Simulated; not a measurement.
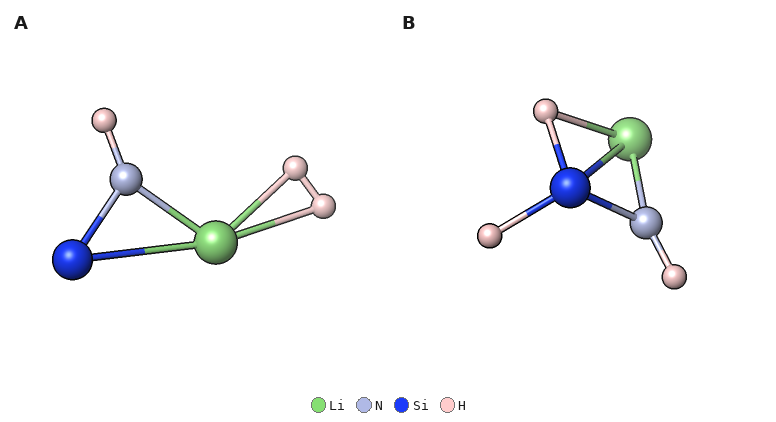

2 stationary structures of one formula. Charge 0, doublet. Geometries: PBE-D4/def2-SVP. Electronic energies: PBE-D4/def2-SVP, without zero-point energy. No frequency run is at hand to confirm each as a minimum.

Rank them by energy, lowest first.

Answer. B is lowest (C1); A lies 68.4 kJ/mol above it (Cs).

Cost: of two timed runs behind this (inputs of 6 atoms), the shorter needed 73 s of wall time and the longer 76 s, on 2 threads of Arm Neoverse V1. The hosts were shared with other jobs. The program was a development build.
